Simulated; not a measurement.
**C4H12AlF: molecular dynamics (part 1 of 4)**

The run: molecular dynamics of C4H12AlF. Method and program: RHF/def2-SVP.

It belongs to a series of runs on one base structure; here: dynamics from the highest image of the converged band.

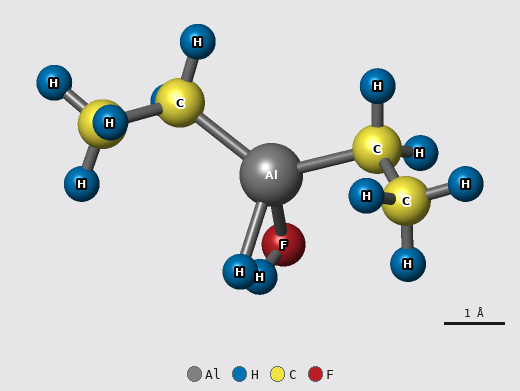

*The starting structure (ball-and-stick view, seen at a tilt). Sticks mark near contacts.*

Bond lengths as drawn: Al–C 1.97 Å, Al–F 1.92 Å, Al–H 1.75 Å, C–C 1.54 Å, C–H 1.09 to 1.10 Å and F–H 1.08 Å.

Input file
```yaml
crystal:
  periodic: [false, false, false]
  atoms:
    - { symbol: Al, position_ang: [0.1491, -0.29336, -0.312829] }
    - { symbol: H, position_ang: [-0.159223, 1.128448, 0.664363] }
    - { symbol: C, position_ang: [2.076345, -0.659613, -0.525058] }
    - { symbol: H, position_ang: [2.329506, -1.488118, 0.148965] }
    - { symbol: H, position_ang: [2.253454, -1.04948, -1.534223] }
    - { symbol: C, position_ang: [3.031532, 0.515834, -0.257079] }
    - { symbol: H, position_ang: [4.078561, 0.221606, -0.36438] }
    - { symbol: H, position_ang: [2.857988, 1.343169, -0.950556] }
    - { symbol: H, position_ang: [2.910318, 0.915516, 0.752651] }
    - { symbol: C, position_ang: [-1.309026, -0.635716, -1.597563] }
    - { symbol: H, position_ang: [-0.898251, -1.146557, -2.4762] }
    - { symbol: H, position_ang: [-1.989634, -1.362203, -1.135183] }
    - { symbol: C, position_ang: [-2.113562, 0.595665, -2.049653] }
    - { symbol: H, position_ang: [-2.92248, 0.323086, -2.732084] }
    - { symbol: H, position_ang: [-2.568144, 1.117185, -1.203841] }
    - { symbol: H, position_ang: [-1.486868, 1.322574, -2.573927] }
    - { symbol: F, position_ang: [-0.410998, -0.799463, 1.455834] }
    - { symbol: H, position_ang: [-0.379519, 0.279727, 1.359959] }
basis:
  gaussian: { orbitals: def2-SVP }
hamiltonian:
  xc: hf
md:
  timestep: 0.5
  n_steps: 200
  ensemble: nve
  temperature: 100.0
  initial_velocities: maxwell_boltzmann
  seed: 11059
```

Hardware: 4 threads of Intel Xeon (Granite Rapids), 32 GiB of memory available, shared host.

Run as:
```bash
dft run input.yaml --threads 4 --pin off --max-ram 5120MiB --backend cpu --events-out ev --progress --plain --runs-dir out
```

What the program printed
```
Engine: dft, x86_64-unknown-linux-gnu
Functional definition: HF
  exchange = exact_x
  correlation = 0
1629 factors; integrals over basis functions are off by at most 3.3e-4 eV
mean field evaluation 1: about -13588.5205 eV, gradient 4.0e1 eV
mean field evaluation 2: about -13588.6286 eV, gradient 4.0e1 eV
mean field evaluation 4: about -13592.7961 eV, gradient 4.1e0 eV
mean field evaluation 8: about -13592.8496 eV, gradient 2.0e-4 eV
mean field -13592.84959768 eV, -499.5280091503 hartree, gradient 2.3e-5 eV, S^2 0.000000; 0 other end points of the search recorded, 0 dependent functions left out
the calculation of the forces begins
reference -13592.84959768 eV, -499.5280091503 hartree; 29, 29 occupied and 119, 119 virtual orbitals, 1629 factors
md step     0: t =     0.00 fs  T =   100.0 K  F+E_penalty+E_count = -13592.84959768 eV  E_kin = 0.206816 eV  conserved = -13592.64278168 eV  (31 SCF iters)
these checks for a lower state are left out or cut short: starts, cluster_reference, orbital_swaps, neighbouring_geometries, increment
1629 factors; integrals over basis functions are off by at most 3.3e-4 eV
mean field evaluation 16: about -13592.8409 eV, gradient 2.3e-3 eV
mean field -13592.84089870 eV, -499.5276894689 hartree, gradient 2.7e-5 eV, S^2 0.000000; 0 other end points of the search recorded, 0 dependent functions left out
the calculation of the forces begins
reference -13592.84089870 eV, -499.5276894689 hartree; 29, 29 occupied and 119, 119 virtual orbitals, 1629 factors
md step     1: t =     0.50 fs  T =    95.9 K  F+E_penalty+E_count = -13592.84089870 eV  E_kin = 0.198264 eV  conserved = -13592.64263495 eV  (33 SCF iters)
[... from here on the SCF iterations and repeated set-up lines of each step are left out, up to the last step ...]
md step     2: t =     1.00 fs  T =    84.6 K  F+E_penalty+E_count = -13592.81706769 eV  E_kin = 0.174895 eV  conserved = -13592.64217290 eV  (34 SCF iters)
md step     3: t =     1.50 fs  T =    69.6 K  F+E_penalty+E_count = -13592.78544585 eV  E_kin = 0.143899 eV  conserved = -13592.64154649 eV  (33 SCF iters)
md step     4: t =     2.00 fs  T =    55.6 K  F+E_penalty+E_count = -13592.75587666 eV  E_kin = 0.114890 eV  conserved = -13592.64098677 eV  (33 SCF iters)
md step     5: t =     2.50 fs  T =    46.6 K  F+E_penalty+E_count = -13592.73710983 eV  E_kin = 0.096398 eV  conserved = -13592.64071137 eV  (26 SCF iters)
md step     6: t =     3.00 fs  T =    44.8 K  F+E_penalty+E_count = -13592.73346574 eV  E_kin = 0.092651 eV  conserved = -13592.64081476 eV  (26 SCF iters)
md step     7: t =     3.50 fs  T =    49.4 K  F+E_penalty+E_count = -13592.74338339 eV  E_kin = 0.102161 eV  conserved = -13592.64122233 eV  (33 SCF iters)
md step     8: t =     4.00 fs  T =    57.4 K  F+E_penalty+E_count = -13592.76053243 eV  E_kin = 0.118790 eV  conserved = -13592.64174254 eV  (33 SCF iters)
md step     9: t =     4.50 fs  T =    65.1 K  F+E_penalty+E_count = -13592.77673985 eV  E_kin = 0.134570 eV  conserved = -13592.64216982 eV  (33 SCF iters)
md step    10: t =     5.00 fs  T =    69.1 K  F+E_penalty+E_count = -13592.78519897 eV  E_kin = 0.142834 eV  conserved = -13592.64236521 eV  (33 SCF iters)
md step    11: t =     5.50 fs  T =    67.9 K  F+E_penalty+E_count = -13592.78270971 eV  E_kin = 0.140428 eV  conserved = -13592.64228198 eV  (33 SCF iters)
md step    12: t =     6.00 fs  T =    62.1 K  F+E_penalty+E_count = -13592.77048028 eV  E_kin = 0.128523 eV  conserved = -13592.64195679 eV  (33 SCF iters)
md step    13: t =     6.50 fs  T =    54.2 K  F+E_penalty+E_count = -13592.75357770 eV  E_kin = 0.112087 eV  conserved = -13592.64149108 eV  (33 SCF iters)
md step    14: t =     7.00 fs  T =    47.5 K  F+E_penalty+E_count = -13592.73930724 eV  E_kin = 0.098276 eV  conserved = -13592.64103076 eV  (33 SCF iters)
md step    15: t =     7.50 fs  T =    45.5 K  F+E_penalty+E_count = -13592.73488435 eV  E_kin = 0.094152 eV  conserved = -13592.64073190 eV  (33 SCF iters)
md step    16: t =     8.00 fs  T =    50.4 K  F+E_penalty+E_count = -13592.74497353 eV  E_kin = 0.104264 eV  conserved = -13592.64070988 eV  (33 SCF iters)
md step    17: t =     8.50 fs  T =    62.3 K  F+E_penalty+E_count = -13592.76989419 eV  E_kin = 0.128903 eV  conserved = -13592.64099104 eV  (33 SCF iters)
md step    18: t =     9.00 fs  T =    79.2 K  F+E_penalty+E_count = -13592.80522832 eV  E_kin = 0.163733 eV  conserved = -13592.64149551 eV  (33 SCF iters)
md step    19: t =     9.50 fs  T =    97.2 K  F+E_penalty+E_count = -13592.84307843 eV  E_kin = 0.201014 eV  conserved = -13592.64206481 eV  (33 SCF iters)
md step    20: t =    10.00 fs  T =   112.2 K  F+E_penalty+E_count = -13592.87455543 eV  E_kin = 0.232039 eV  conserved = -13592.64251692 eV  (33 SCF iters)
md step    21: t =    10.50 fs  T =   120.9 K  F+E_penalty+E_count = -13592.89264346 eV  E_kin = 0.249940 eV  conserved = -13592.64270305 eV  (33 SCF iters)
md step    22: t =    11.00 fs  T =   121.8 K  F+E_penalty+E_count = -13592.89453821 eV  E_kin = 0.251986 eV  conserved = -13592.64255197 eV  (32 SCF iters)
md step    23: t =    11.50 fs  T =   116.4 K  F+E_penalty+E_count = -13592.88273309 eV  E_kin = 0.240632 eV  conserved = -13592.64210120 eV  (33 SCF iters)
md step    24: t =    12.00 fs  T =   107.8 K  F+E_penalty+E_count = -13592.86437276 eV  E_kin = 0.222868 eV  conserved = -13592.64150452 eV  (32 SCF iters)
md step    25: t =    12.50 fs  T =   100.5 K  F+E_penalty+E_count = -13592.84881182 eV  E_kin = 0.207821 eV  conserved = -13592.64099033 eV  (32 SCF iters)
md step    26: t =    13.00 fs  T =    98.3 K  F+E_penalty+E_count = -13592.84406538 eV  E_kin = 0.203299 eV  conserved = -13592.64076664 eV  (32 SCF iters)
md step    27: t =    13.50 fs  T =   102.8 K  F+E_penalty+E_count = -13592.85362192 eV  E_kin = 0.212707 eV  conserved = -13592.64091501 eV  (32 SCF iters)
md step    28: t =    14.00 fs  T =   113.1 K  F+E_penalty+E_count = -13592.87519045 eV  E_kin = 0.233839 eV  conserved = -13592.64135110 eV  (32 SCF iters)
md step    29: t =    14.50 fs  T =   125.8 K  F+E_penalty+E_count = -13592.90196815 eV  E_kin = 0.260088 eV  conserved = -13592.64188062 eV  (32 SCF iters)
md step    30: t =    15.00 fs  T =   137.0 K  F+E_penalty+E_count = -13592.92561574 eV  E_kin = 0.283315 eV  conserved = -13592.64230122 eV  (31 SCF iters)
md step    31: t =    15.50 fs  T =   143.6 K  F+E_penalty+E_count = -13592.93942440 eV  E_kin = 0.296946 eV  conserved = -13592.64247866 eV  (31 SCF iters)
md step    32: t =    16.00 fs  T =   144.1 K  F+E_penalty+E_count = -13592.94048488 eV  E_kin = 0.298114 eV  conserved = -13592.64237041 eV  (31 SCF iters)
md step    33: t =    16.50 fs  T =   139.4 K  F+E_penalty+E_count = -13592.93042202 eV  E_kin = 0.288405 eV  conserved = -13592.64201712 eV  (31 SCF iters)
md step    34: t =    17.00 fs  T =   132.1 K  F+E_penalty+E_count = -13592.91477158 eV  E_kin = 0.273245 eV  conserved = -13592.64152657 eV  (31 SCF iters)
md step    35: t =    17.50 fs  T =   125.8 K  F+E_penalty+E_count = -13592.90125567 eV  E_kin = 0.260204 eV  conserved = -13592.64105193 eV  (31 SCF iters)
md step    36: t =    18.00 fs  T =   124.1 K  F+E_penalty+E_count = -13592.89734090 eV  E_kin = 0.256588 eV  conserved = -13592.64075340 eV  (31 SCF iters)
md step    37: t =    18.50 fs  T =   129.1 K  F+E_penalty+E_count = -13592.90771464 eV  E_kin = 0.266971 eV  conserved = -13592.64074357 eV  (31 SCF iters)
md step    38: t =    19.00 fs  T =   140.9 K  F+E_penalty+E_count = -13592.93253270 eV  E_kin = 0.291493 eV  conserved = -13592.64103929 eV  (31 SCF iters)
md step    39: t =    19.50 fs  T =   157.4 K  F+E_penalty+E_count = -13592.96716863 eV  E_kin = 0.325619 eV  conserved = -13592.64154914 eV  (31 SCF iters)
md step    40: t =    20.00 fs  T =   174.8 K  F+E_penalty+E_count = -13593.00364832 eV  E_kin = 0.361543 eV  conserved = -13592.64210580 eV  (34 SCF iters)
md step    41: t =    20.50 fs  T =   188.9 K  F+E_penalty+E_count = -13593.03327713 eV  E_kin = 0.390753 eV  conserved = -13592.64252389 eV  (31 SCF iters)
md step    42: t =    21.00 fs  T =   196.7 K  F+E_penalty+E_count = -13593.04955453 eV  E_kin = 0.406895 eV  conserved = -13592.64265936 eV  (30 SCF iters)
md step    43: t =    21.50 fs  T =   197.3 K  F+E_penalty+E_count = -13593.05043152 eV  E_kin = 0.407975 eV  conserved = -13592.64245676 eV  (30 SCF iters)
md step    44: t =    22.00 fs  T =   192.0 K  F+E_penalty+E_count = -13593.03915429 eV  E_kin = 0.397177 eV  conserved = -13592.64197762 eV  (30 SCF iters)
md step    45: t =    22.50 fs  T =   184.6 K  F+E_penalty+E_count = -13593.02325612 eV  E_kin = 0.381859 eV  conserved = -13592.64139710 eV  (31 SCF iters)
md step    46: t =    23.00 fs  T =   179.3 K  F+E_penalty+E_count = -13593.01180527 eV  E_kin = 0.370859 eV  conserved = -13592.64094644 eV  (31 SCF iters)
md step    47: t =    23.50 fs  T =   179.4 K  F+E_penalty+E_count = -13593.01183440 eV  E_kin = 0.371025 eV  conserved = -13592.64080912 eV  (31 SCF iters)
md step    48: t =    24.00 fs  T =   185.9 K  F+E_penalty+E_count = -13593.02552907 eV  E_kin = 0.384501 eV  conserved = -13592.64102805 eV  (31 SCF iters)
md step    49: t =    24.50 fs  T =   197.3 K  F+E_penalty+E_count = -13593.04955145 eV  E_kin = 0.408060 eV  conserved = -13592.64149139 eV  (31 SCF iters)
md step    50: t =    25.00 fs  T =   210.2 K  F+E_penalty+E_count = -13593.07671465 eV  E_kin = 0.434710 eV  conserved = -13592.64200477 eV  (31 SCF iters)
md step    51: t =    25.50 fs  T =   220.8 K  F+E_penalty+E_count = -13593.09896122 eV  E_kin = 0.456574 eV  conserved = -13592.64238755 eV  (31 SCF iters)
md step    52: t =    26.00 fs  T =   226.1 K  F+E_penalty+E_count = -13593.11020154 eV  E_kin = 0.467670 eV  conserved = -13592.64253155 eV  (31 SCF iters)
md step    53: t =    26.50 fs  T =   225.2 K  F+E_penalty+E_count = -13593.10807163 eV  E_kin = 0.465660 eV  conserved = -13592.64241173 eV  (31 SCF iters)
md step    54: t =    27.00 fs  T =   218.7 K  F+E_penalty+E_count = -13593.09438144 eV  E_kin = 0.452308 eV  conserved = -13592.64207308 eV  (31 SCF iters)
md step    55: t =    27.50 fs  T =   209.3 K  F+E_penalty+E_count = -13593.07441384 eV  E_kin = 0.432798 eV  conserved = -13592.64161591 eV  (31 SCF iters)
md step    56: t =    28.00 fs  T =   200.2 K  F+E_penalty+E_count = -13593.05531811 eV  E_kin = 0.414140 eV  conserved = -13592.64117781 eV  (31 SCF iters)
md step    57: t =    28.50 fs  T =   194.9 K  F+E_penalty+E_count = -13593.04392312 eV  E_kin = 0.403023 eV  conserved = -13592.64090055 eV  (31 SCF iters)
md step    58: t =    29.00 fs  T =   195.2 K  F+E_penalty+E_count = -13593.04451416 eV  E_kin = 0.403631 eV  conserved = -13592.64088281 eV  (31 SCF iters)
md step    59: t =    29.50 fs  T =   201.2 K  F+E_penalty+E_count = -13593.05730769 eV  E_kin = 0.416168 eV  conserved = -13592.64113937 eV  (31 SCF iters)
md step    60: t =    30.00 fs  T =   211.1 K  F+E_penalty+E_count = -13593.07824383 eV  E_kin = 0.436654 eV  conserved = -13592.64159012 eV  (31 SCF iters)
md step    61: t =    30.50 fs  T =   221.5 K  F+E_penalty+E_count = -13593.10025387 eV  E_kin = 0.458167 eV  conserved = -13592.64208686 eV  (31 SCF iters)
md step    62: t =    31.00 fs  T =   228.8 K  F+E_penalty+E_count = -13593.11559788 eV  E_kin = 0.473137 eV  conserved = -13592.64246051 eV  (35 SCF iters)
md step    63: t =    31.50 fs  T =   230.1 K  F+E_penalty+E_count = -13593.11852147 eV  E_kin = 0.475948 eV  conserved = -13592.64257394 eV  (32 SCF iters)
md step    64: t =    32.00 fs  T =   224.8 K  F+E_penalty+E_count = -13593.10739270 eV  E_kin = 0.465024 eV  conserved = -13592.64236903 eV  (31 SCF iters)
md step    65: t =    32.50 fs  T =   214.5 K  F+E_penalty+E_count = -13593.08556665 eV  E_kin = 0.443666 eV  conserved = -13592.64190066 eV  (31 SCF iters)
md step    66: t =    33.00 fs  T =   202.7 K  F+E_penalty+E_count = -13593.06046669 eV  E_kin = 0.419129 eV  conserved = -13592.64133736 eV  (31 SCF iters)
md step    67: t =    33.50 fs  T =   193.4 K  F+E_penalty+E_count = -13593.04092540 eV  E_kin = 0.400020 eV  conserved = -13592.64090542 eV  (31 SCF iters)
md step    68: t =    34.00 fs  T =   190.0 K  F+E_penalty+E_count = -13593.03368459 eV  E_kin = 0.392899 eV  conserved = -13592.64078526 eV  (31 SCF iters)
md step    69: t =    34.50 fs  T =   193.2 K  F+E_penalty+E_count = -13593.04062862 eV  E_kin = 0.399610 eV  conserved = -13592.64101900 eV  (31 SCF iters)
md step    70: t =    35.00 fs  T =   201.4 K  F+E_penalty+E_count = -13593.05812427 eV  E_kin = 0.416629 eV  conserved = -13592.64149557 eV  (31 SCF iters)
md step    71: t =    35.50 fs  T =   211.1 K  F+E_penalty+E_count = -13593.07869853 eV  E_kin = 0.436679 eV  conserved = -13592.64201978 eV  (31 SCF iters)
md step    72: t =    36.00 fs  T =   218.4 K  F+E_penalty+E_count = -13593.09404996 eV  E_kin = 0.451643 eV  conserved = -13592.64240648 eV  (31 SCF iters)
md step    73: t =    36.50 fs  T =   220.2 K  F+E_penalty+E_count = -13593.09796837 eV  E_kin = 0.455426 eV  conserved = -13592.64254286 eV  (31 SCF iters)
md step    74: t =    37.00 fs  T =   215.5 K  F+E_penalty+E_count = -13593.08816670 eV  E_kin = 0.445761 eV  conserved = -13592.64240554 eV  (31 SCF iters)
md step    75: t =    37.50 fs  T =   205.3 K  F+E_penalty+E_count = -13593.06670571 eV  E_kin = 0.424656 eV  conserved = -13592.64204923 eV  (32 SCF iters)
md step    76: t =    38.00 fs  T =   192.2 K  F+E_penalty+E_count = -13593.03914445 eV  E_kin = 0.397558 eV  conserved = -13592.64158682 eV  (31 SCF iters)
md step    77: t =    38.50 fs  T =   179.7 K  F+E_penalty+E_count = -13593.01274466 eV  E_kin = 0.371584 eV  conserved = -13592.64116096 eV  (31 SCF iters)
md step    78: t =    39.00 fs  T =   170.8 K  F+E_penalty+E_count = -13592.99420245 eV  E_kin = 0.353297 eV  conserved = -13592.64090573 eV  (31 SCF iters)
md step    79: t =    39.50 fs  T =   167.6 K  F+E_penalty+E_count = -13592.98753611 eV  E_kin = 0.346634 eV  conserved = -13592.64090258 eV  (26 SCF iters)
md step    80: t =    40.00 fs  T =   170.0 K  F+E_penalty+E_count = -13592.99281252 eV  E_kin = 0.351662 eV  conserved = -13592.64115019 eV  (31 SCF iters)
md step    81: t =    40.50 fs  T =   176.3 K  F+E_penalty+E_count = -13593.00617141 eV  E_kin = 0.364607 eV  conserved = -13592.64156463 eV  (31 SCF iters)
md step    82: t =    41.00 fs  T =   183.3 K  F+E_penalty+E_count = -13593.02114483 eV  E_kin = 0.379136 eV  conserved = -13592.64200835 eV  (31 SCF iters)
md step    83: t =    41.50 fs  T =   187.8 K  F+E_penalty+E_count = -13593.03082045 eV  E_kin = 0.388487 eV  conserved = -13592.64233379 eV  (31 SCF iters)
md step    84: t =    42.00 fs  T =   187.5 K  F+E_penalty+E_count = -13593.03016797 eV  E_kin = 0.387743 eV  conserved = -13592.64242543 eV  (31 SCF iters)
md step    85: t =    42.50 fs  T =   181.6 K  F+E_penalty+E_count = -13593.01784652 eV  E_kin = 0.375610 eV  conserved = -13592.64223666 eV  (34 SCF iters)
md step    86: t =    43.00 fs  T =   171.7 K  F+E_penalty+E_count = -13592.99689864 eV  E_kin = 0.355081 eV  conserved = -13592.64181770 eV  (31 SCF iters)
md step    87: t =    43.50 fs  T =   160.8 K  F+E_penalty+E_count = -13592.97391978 eV  E_kin = 0.332604 eV  conserved = -13592.64131598 eV  (31 SCF iters)
md step    88: t =    44.00 fs  T =   152.7 K  F+E_penalty+E_count = -13592.95674144 eV  E_kin = 0.315813 eV  conserved = -13592.64092816 eV  (26 SCF iters)
md step    89: t =    44.50 fs  T =   150.2 K  F+E_penalty+E_count = -13592.95139276 eV  E_kin = 0.310581 eV  conserved = -13592.64081206 eV  (26 SCF iters)
md step    90: t =    45.00 fs  T =   154.1 K  F+E_penalty+E_count = -13592.95968012 eV  E_kin = 0.318672 eV  conserved = -13592.64100787 eV  (24 SCF iters)
md step    91: t =    45.50 fs  T =   163.0 K  F+E_penalty+E_count = -13592.97855325 eV  E_kin = 0.337129 eV  conserved = -13592.64142421 eV  (25 SCF iters)
md step    92: t =    46.00 fs  T =   173.9 K  F+E_penalty+E_count = -13593.00147442 eV  E_kin = 0.359578 eV  conserved = -13592.64189674 eV  (33 SCF iters)
md step    93: t =    46.50 fs  T =   183.1 K  F+E_penalty+E_count = -13593.02097290 eV  E_kin = 0.378713 eV  conserved = -13592.64226033 eV  (33 SCF iters)
md step    94: t =    47.00 fs  T =   188.0 K  F+E_penalty+E_count = -13593.03123699 eV  E_kin = 0.388830 eV  conserved = -13592.64240661 eV  (32 SCF iters)
md step    95: t =    47.50 fs  T =   187.4 K  F+E_penalty+E_count = -13593.02987231 eV  E_kin = 0.387571 eV  conserved = -13592.64230104 eV  (33 SCF iters)
md step    96: t =    48.00 fs  T =   182.0 K  F+E_penalty+E_count = -13593.01848061 eV  E_kin = 0.376498 eV  conserved = -13592.64198287 eV  (33 SCF iters)
md step    97: t =    48.50 fs  T =   174.3 K  F+E_penalty+E_count = -13593.00204329 eV  E_kin = 0.360490 eV  conserved = -13592.64155358 eV  (33 SCF iters)
md step    98: t =    49.00 fs  T =   167.4 K  F+E_penalty+E_count = -13592.98730124 eV  E_kin = 0.346148 eV  conserved = -13592.64115310 eV  (26 SCF iters)
md step    99: t =    49.50 fs  T =   164.2 K  F+E_penalty+E_count = -13592.98053690 eV  E_kin = 0.339618 eV  conserved = -13592.64091885 eV  (26 SCF iters)
md step   100: t =    50.00 fs  T =   166.6 K  F+E_penalty+E_count = -13592.98541705 eV  E_kin = 0.344481 eV  conserved = -13592.64093647 eV  (25 SCF iters)
md step   101: t =    50.50 fs  T =   174.3 K  F+E_penalty+E_count = -13593.00166259 eV  E_kin = 0.360458 eV  conserved = -13592.64120440 eV  (25 SCF iters)
md step   102: t =    51.00 fs  T =   185.4 K  F+E_penalty+E_count = -13593.02507960 eV  E_kin = 0.383446 eV  conserved = -13592.64163366 eV  (26 SCF iters)
md step   103: t =    51.50 fs  T =   196.7 K  F+E_penalty+E_count = -13593.04895424 eV  E_kin = 0.406873 eV  conserved = -13592.64208125 eV  (33 SCF iters)
md step   104: t =    52.00 fs  T =   205.0 K  F+E_penalty+E_count = -13593.06629087 eV  E_kin = 0.423889 eV  conserved = -13592.64240191 eV  (33 SCF iters)
md step   105: t =    52.50 fs  T =   207.7 K  F+E_penalty+E_count = -13593.07211470 eV  E_kin = 0.429626 eV  conserved = -13592.64248854 eV  (33 SCF iters)
```

The run behind this (18 atoms in its input) needed 3.7 min (wall time) on 4 threads of Intel Xeon 6975P-C (Granite Rapids). The machine was shared, and the program was a development build.
